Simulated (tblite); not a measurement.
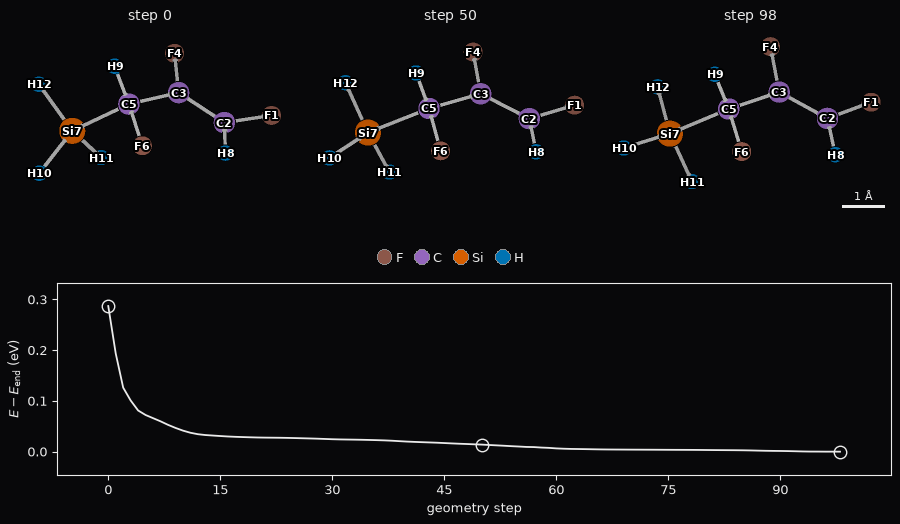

Frames of a relaxation of C3H5F3Si, marked on the history of the run. Style: ball-and-stick. Shown from a free direction.

Method: GFN2-xTB geometry optimisation, gas phase (tblite). 

Describe the path.

Answer. Over 98 geometry steps the energy falls by 0.287 eV. The largest move after the best rigid fit is that of H10, 0.72 Å. Largest moves by element: H 0.72 Å, F 0.38 Å, C 0.14 Å, Si 0.12 Å. Some distances before and after: C5–Si7 1.880 → 1.943 Å, C3–C5 1.514 → 1.486 Å, F1–C2 1.360 → 1.340 Å, C3–F4 1.367 → 1.350 Å. Bond angles that change, for instance: C2–C3–C5 118.4° → 125.8°, F6–C5–H9 113.6° → 106.2°, F4–C3–C5 119.1° → 112.3°. Among other motions, groups turn about C5–Si7 by about 35°. The run took 0.8 s on 1 thread of Arm Neoverse N1, with other jobs on the host. From step 0 to 50: H10 moves most (0.47 Å), energy −0.273 eV. From step 50 to 98: H12 moves most (0.39 Å), energy −0.014 eV.

| step | E − E(0), eV |
| --- | --- |
| 0 | 0.0000 |
| 1 | -0.0934 |
| 2 | -0.1608 |
| 3 | -0.1861 |
| 4 | -0.2059 |
| 5 | -0.2148 |
| 6 | -0.2210 |
| 7 | -0.2272 |
| 8 | -0.2341 |
| 9 | -0.2402 |
| 10 | -0.2455 |
| 15 | -0.2562 |
| 19 | -0.2587 |
| 24 | -0.2599 |
| 29 | -0.2620 |
| 33 | -0.2634 |
| 38 | -0.2655 |
| 42 | -0.2683 |
| 47 | -0.2714 |
| 52 | -0.2746 |
| 56 | -0.2777 |
| 61 | -0.2812 |
| 66 | -0.2826 |
| 70 | -0.2830 |
| 75 | -0.2834 |
| 79 | -0.2836 |
| 84 | -0.2842 |
| 89 | -0.2855 |
| 93 | -0.2866 |
| 98 | -0.2871 |
